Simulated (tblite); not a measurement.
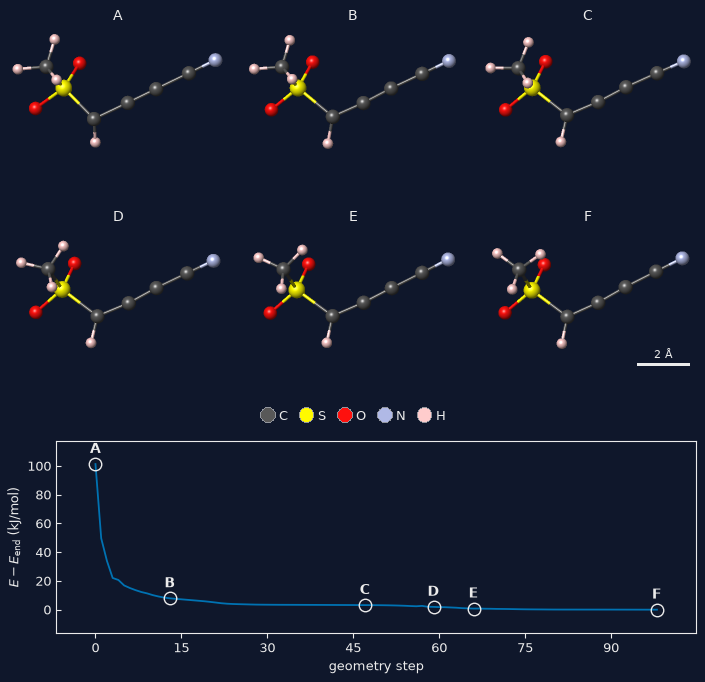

Frames of a relaxation of C5H4NO2S (multiplicity 2), marked on the history of the run. A ball-and-stick model, seen at a tilt.

All numbers below come from GFN2-xTB geometry optimisation, gas phase in tblite 0.8.0. 

Question: Describe the path.

Answer: The energy falls by 101.3 kJ/mol in 98 geometry steps. An H atom moves most after the best rigid fit: 0.93 Å. Largest moves by element: H 0.93 Å, C 0.27 Å, O 0.22 Å, N 0.18 Å, S 0.17 Å. Some distances before and after: C–C 1.459 → 1.326 Å, C–C 1.421 → 1.341 Å, O–S 1.508 → 1.433 Å, C–S 1.775 → 1.815 Å. Bond angles that change, for instance: C–C–H 110.1° → 124.7°, S–C–C 108.8° → 119.3°, O–S–O 111.4° → 119.1°. Among other motions, groups turn about C–S by about 50°. From step 0 to 13: a C atom moves most (0.28 Å), energy −93.4 kJ/mol. From step 13 to 47: an H atom moves most (0.30 Å), energy −4.73 kJ/mol. From step 47 to 59: H atoms move most (0.26 Å), energy −1.23 kJ/mol. From step 59 to 66: an H atom moves most (0.24 Å), energy −1.18 kJ/mol. From step 66 to 98: an H atom moves most (0.23 Å), energy −0.76 kJ/mol.

Time and hardware: the GFN2-xTB geometry optimisation behind this (13 atoms in its input) needed 0.51 s of wall time on one thread of Arm Neoverse V2, with a peak memory of 0.18 GiB. The host was shared, so the time is rough.
